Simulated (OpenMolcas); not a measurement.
## Run report: AlClOF, single-point calculation (part 1 of 2)

System: AlClOF, multiplicity 2.
Method: CASSCF/ANO-R1, sfX2C (OpenMolcas 26.06).

The geometry comes from this level: PBE0-D4/def2-TZVP.

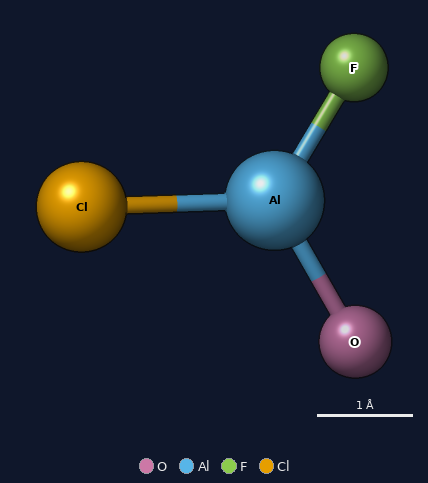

The structure (ball-and-stick view, seen at a tilt). Sticks mark near contacts.

## Input file
```
&GATEWAY
  Coord=coord.xyz
  Basis=ANO-R0
  Group=NoSym

&SEWARD

&RASSCF
  FileOrb=$CurrDir/step1.RasOrb
  Alter=2
  1 14 23
  1 25 27
  Spin=2
  Nactel=3 0 0
  Inactive=22
  Ras2=3
  OrbListing=Nothing
>>> COPY $Project.RunFile RUNFIL1
>>> COPY $Project.RasOrb INPORB

&GATEWAY
  Coord=coord.xyz
  Basis=ANO-R1
  Group=NoSym

&SEWARD
>>> COPY $Project.RunFile RUNFIL2

&EXPBAS

&RASSCF
  FileOrb=$Project.ExpOrb
  Spin=2
  Nactel=3 0 0
  Inactive=22
  Ras2=3
  OrbListing=Nothing
  OrbAppear=Compact
```

## File coord.xyz
```
4

O      0.993300     0.591700     1.294800
Al     0.061900    -0.095200     0.016700
F      0.278100    -1.671200    -0.348900
Cl    -1.277700     1.114400    -0.982900
```

Launch command:
```bash
export MOLCAS_MEM=1860
pymolcas step2.input > step2.log
```

## The program's output
```
--- Start Module: gateway ---

                                              &GATEWAY

                       available to each process: 1.9 GB of memory, 1 thread

++    Symmetry information:
      ---------------------

                    Character Table for C1

                             E
                    a        1  x, y, xy, Rz, z, xz, Ry, yz, Rx, I
--

++    Basis set information:
      ----------------------

      Basis set label: O.ANO-R...2S1P.

      Electronic valence basis set:
      ------------------
      Associated Effective Charge   8.000000 au
      Associated Actual Charge      8.000000 au
      Nuclear Model: Finite nucleus - Gaussian distribution
        Gaussian exponent, Xi/bohr**(-2):  5.86314E+08

      Shell  nPrim  nBasis  Cartesian Spherical Contaminant
         s      13       2        X
         p       8       1        X

      Basis set label: AL.ANO-R...3S2P.

      Electronic valence basis set:
      ------------------
      Associated Effective Charge  13.000000 au
      Associated Actual Charge     13.000000 au
      Nuclear Model: Finite nucleus - Gaussian distribution
        Gaussian exponent, Xi/bohr**(-2):  4.43360E+08

      Shell  nPrim  nBasis  Cartesian Spherical Contaminant
         s      16       3        X
         p      11       2        X

      Basis set label: F.ANO-R...2S1P.

      Electronic valence basis set:
      ------------------
      Associated Effective Charge   9.000000 au
      Associated Actual Charge      9.000000 au
      Nuclear Model: Finite nucleus - Gaussian distribution
        Gaussian exponent, Xi/bohr**(-2):  5.35469E+08

      Shell  nPrim  nBasis  Cartesian Spherical Contaminant
         s      13       2        X
         p       8       1        X

      Basis set label: CL.ANO-R...3S2P.

      Electronic valence basis set:
      ------------------
      Associated Effective Charge  17.000000 au
      Associated Actual Charge     17.000000 au
      Nuclear Model: Finite nucleus - Gaussian distribution
        Gaussian exponent, Xi/bohr**(-2):  3.84638E+08

      Shell  nPrim  nBasis  Cartesian Spherical Contaminant
         s      17       3        X
         p      11       2        X
--

++    Molecular structure info:
      -------------------------

                    ************************************************
                    **** Cartesian Coordinates / bohr, angstrom ****
                    ************************************************

     Center  Label                x              y              z                     x              y              z
        1      O1               1.877065       1.118151       2.446817              0.993300       0.591700       1.294800
        2      AL2              0.116974      -0.179902       0.031558              0.061900      -0.095200       0.016700
        3      F3               0.525533      -3.158110      -0.659325              0.278100      -1.671200      -0.348900
        4      CL4             -2.414503       2.105911      -1.857412             -1.277700       1.114400      -0.982900

                    ***************************************
                    *    InterNuclear Distances / bohr    *
                    ***************************************

               1 O1            2 AL2           3 F3            4 CL4
    1 O1       0.000000
    2 AL2      3.258272        0.000000
    3 F3       5.455380        3.084472        0.000000
    4 CL4      6.157890        3.898913        6.147287        0.000000

                    *******************************************
                    *    InterNuclear Distances / angstrom    *
                    *******************************************

               1 O1            2 AL2           3 F3            4 CL4
    1 O1       0.000000
    2 AL2      1.724203        0.000000
    3 F3       2.886863        1.632232        0.000000
    4 CL4      3.258615        2.063216        3.253004        0.000000
--

            Nuclear Potential Energy            186.70565352 au

--- Stop Module: gateway /rc=_RC_ALL_IS_WELL_ ---

--- Start Module: seward ---

                                              &SEWARD

                       available to each process: 1.9 GB of memory, 1 thread

               SEWARD will generate:
                  Multipole Moment integrals up to order  2
                  Kinetic Energy integrals
                  Nuclear Attraction integrals (finite nuclei - Gaussian type)
                  One-Electron Hamiltonian integrals
                  Velocity integrals
                  Relativistic X2C integrals
                  Orbital angular momentum around ( -0.4257   0.2751  -0.3867 )
                  Velocity quadrupole around ( -0.4257   0.2751  -0.3867 )
                  Atomic mean-field integrals
                  Two-Electron Repulsion integrals

                   Integrals are discarded if absolute value <: 1.00E-14
                   Integral cutoff threshold is set to       <: 1.00E-16

            Nuclear Potential Energy            186.70565352 au

      Basis set specifications :
      Symmetry species         a
      Basis functions           28

--- Stop Module: seward /rc=_RC_ALL_IS_WELL_ ---
--- Module seward spent 2 seconds ---

--- Start Module: rasscf ---

                                              &RASSCF

                       available to each process: 1.9 GB of memory, 1 thread

      Header of the ONEINT file:
      --------------------------

      OrdInt status: non-squared

      Cartesian coordinates in angstrom:
      -----------------------------------------------------
      No.  Label        X            Y            Z
      -----------------------------------------------------
       1   O1         0.99330000   0.59170000   1.29480000
       2   AL2        0.06190000  -0.09520000   0.01670000
       3   F3         0.27810000  -1.67120000  -0.34890000
       4   CL4       -1.27770000   1.11440000  -0.98290000
      -----------------------------------------------------
      Nuclear repulsion energy =  186.70565352

++    Wave function specifications:
      -----------------------------

      Number of closed shell electrons          44
      Number of electrons in active shells       3
      Max number of holes in RAS1 space          0
      Max nr of electrons in RAS3 space          0
      Number of inactive orbitals               22
      Number of active orbitals                  3
      Number of secondary orbitals               3
      Spin quantum number                      0.5
      State symmetry                             1
--

++    Orbital specifications:
      -----------------------

      Symmetry species                           1
                                                 a
      Frozen orbitals                            0
      Inactive orbitals                         22
      Active orbitals                            3
      RAS1 orbitals                              0
      RAS2 orbitals                              3
      RAS3 orbitals                              0
      Secondary orbitals                         3
      Deleted orbitals                           0
      Number of basis functions                 28
--

++    CI expansion specifications:
      ----------------------------

      Number of CSFs                             8
      Number of determinants                     9
      Number of root(s) required                 1
      Root chosen for geometry opt.              1
      CI root used                               1

      highest root included in the CI            1
      max. size of the explicit Hamiltonian      8
--

++    Optimization specifications:
      ----------------------------

      RASSCF algorithm: Conventional
      Maximum number of macro iterations       200
      Maximum number of SX iterations          100
      Threshold for RASSCF energy            1.000E-08
      Threshold for max MO rotation          1.000E-01
      Threshold for max BLB element          1.000E-04
      Level shift parameter                  5.000E-01
      Make Quasi-Newton update
--

      The MO-coefficients are taken from the file:
      step1.RasOrb
      Title: RASSCF canonical orbitals for CASPT2

      Total molecular charge    0.00

      Molecular orbitals exchanged:
        In symmetry  1 :  14  23
        In symmetry  1 :  25  27

      ************************************************************************************************************************
      *                                            Wave function control section                                             *
      ************************************************************************************************************************

                                         RASSCF iterations: Energy and convergence statistics
                                         ----------------------------------------------------

          iter iter root      energy       change     param      element    value   shift minimum  type update hh:mm:ss
 Nr of preliminary CI iterations:   1
        1   1    6    1  -877.48248320    0.00E+00   4.93E-01*  25  26 1  1.94E-03*  0.25   0.00    SX    NO    0:00:00
        2   1    8    1  -877.48934303   -6.86E-03*  1.85E-01*  22  23 1 -3.73E-03*  0.24   0.00    SX    NO    0:00:00
        3   1    8    1  -877.49356727   -4.22E-03* -9.41E-02   23  26 1 -4.70E-03*  0.24   0.00    SX    NO    0:00:00
        4   1    8    1  -877.49531929   -1.75E-03* -5.33E-02   23  26 1 -4.70E-03*  0.24   0.00    SX    NO    0:00:00
        5   1    8    1  -877.49606339   -7.44E-04* -5.00E-02   23  26 1 -4.01E-03*  0.24   2.12    LS   YES    0:00:00
        6   1    8    1  -877.49648920   -4.26E-04*  3.53E-02   22  25 1 -4.07E-03*  0.24   1.53    QN   YES    0:00:00
        7   1    8    1  -877.49666329   -1.74E-04*  6.59E-03   22  25 1 -2.15E-03*  0.24   1.11    QN   YES    0:00:00
        8   1    7    1  -877.49669796   -3.47E-05*  7.78E-03   14  27 1  2.36E-03*  0.24   1.29    QN   YES    0:00:00
        9   1    8    1  -877.49671749   -1.95E-05*  6.18E-03   14  27 1 -1.26E-03*  0.24   0.74    QN   YES    0:00:00
       10   1    7    1  -877.49672026   -2.77E-06*  2.77E-03   14  27 1  2.16E-03*  0.24   0.55    LS   YES    0:00:00
       11   1    7    1  -877.49672135   -1.09E-06*  2.60E-03   16  25 1 -6.45E-04*  0.24   0.62    QN   YES    0:00:00
       12   1    7    1  -877.49672339   -2.05E-06*  2.07E-03   14  27 1  8.81E-04*  0.24   1.51    QN   YES    0:00:00
       13   1    7    1  -877.49672441   -1.02E-06*  7.17E-04   22  25 1 -3.19E-04*  0.24   0.91    QN   YES    0:00:00
       14   1    6    1  -877.49672474   -3.25E-07*  4.74E-04   22  25 1 -1.83E-04*  0.24   1.66    LS   YES    0:00:00
       15   1    6    1  -877.49672487   -1.30E-07*  4.72E-04   14  27 1  1.35E-04*  0.24   1.40    QN   YES    0:00:00
       16   1    5    1  -877.49672499   -1.20E-07*  1.61E-04   14  27 1 -5.67E-05   0.24   0.90    QN   YES    0:00:00
       17   1    5    1  -877.49672498    5.92E-09   4.96E-05   14  27 1  8.84E-05   0.24   0.29    QN   YES    0:00:00
      Convergence after 17 iterations
       18   1    5    1  -877.49672499   -6.61E-09   4.96E-05   14  27 1  4.49E-05   0.24   0.29    QN   YES    0:00:00

      ************************************************************************************************************************
                                                      Wave function printout:
                       occupation of active orbitals, and spin coupling of open shells (u,d: Spin up or down)
      ************************************************************************************************************************

      Note: transformation to natural orbitals
      has been made, which may change the order of the CSFs.

      printout of CI-coefficients larger than  0.05 for root  1
      energy=    -877.496725
      conf/sym  111     Coeff  Weight
             1  2u0  -0.99077 0.98162
             4  udu   0.05595 0.00313
             8  0u2  -0.11918 0.01420

      Natural orbitals and occupation numbers for root  1
      sym 1:   1.967418   1.000000   0.032582

      ************************************************************************************************************************
      *                                                    Final results                                                     *
      ************************************************************************************************************************

++    Final optimization conditions:
      ------------------------------

      Average CI energy                            -877.49672499
      RASSCF energy for state  1                   -877.49672499
      Super-CI energy                                -0.00000001
      RASSCF energy change                           -0.00000001
      Max change in MO coefficients              -5.644E-05
      Max non-diagonal density matrix element     4.958E-05
      Maximum BLB matrix element                  4.492E-05
      (orbital pair  14,  27 in symmetry   1)
      Norm of electronic gradient            7.257E-05
--

      Final state energy(ies):
      ------------------------

::    RASSCF root number  1 Total energy:   -877.49672499
      Von Neumann Entropy (Root   1) =  0.62008

      Mulliken population analysis for root number:  1
      -----------------------------------------------

++    Molecular charges:
      ------------------

      Mulliken charges per centre
      ---------------------------

                O1      AL2     F3      CL4
      Total    8.2703 11.9447  9.4139 17.3711

      N-E     -0.2703  1.0553 -0.4139 -0.3711

      Total electronic charge=   47.000000

      Total            charge=   -0.000000
--

      Expectation values of various properties for root number:  1
      -----------------------------------------------------------

++    Molecular properties:
      ---------------------

      Charge (e):
                      =   -0.0000
      Dipole Moment (debye):
      Origin of the operator (angstrom)=   -0.2253    0.1456   -0.2046
                   X=  8.0407E-01               Y= -5.3717E-01               Z=  6.7204E-01           Total=  1.1776E+00
      Quadrupole Moment (debye*angstrom):
      Origin of the operator (angstrom)=   -0.2253    0.1456   -0.2046
                  XX= -3.5474E+01              XY=  2.0216E+00              XZ= -3.6706E+00              YY= -3.8745E+01
                  YZ= -5.9724E-01              ZZ= -3.5633E+01
      In traceless form (debye*angstrom)
                  XX=  1.7152E+00              XY=  3.0324E+00              XZ= -5.5058E+00              YY= -3.1914E+00
                  YZ= -8.9585E-01              ZZ=  1.4762E+00
--

      Mulliken spin population analysis for root number:  1
      ---------------------------------------------------

++    Molecular charges:
      ------------------

      Mulliken spin population per centre
      ---------------------------

                O1      AL2     F3      CL4
      Total    1.0239 -0.0241 -0.0010  0.0013

      Total electronic spin=    1.000000
--

      LoProp population analysis for root number:  1
      -----------------------------------------------

++    LoProp analysis:
      ----------------

++    Static properties:
      ------------------

      LoProp Charges per center

                   O1       AL2      F3       CL4
      Nuclear      8.0000  13.0000   9.0000  17.0000
      Electronic  -8.1704 -12.2996  -9.3097 -17.2204

      Total       -0.1704   0.7004  -0.3097  -0.2204
--

      Natural Bond Order analysis for root number:  1
```

The OpenMolcas run behind this (4 atoms in its input) took 18 s (wall time) on one thread of Intel Xeon Platinum 8259CL (Skylake/Cascade Lake). The host was shared with other jobs.
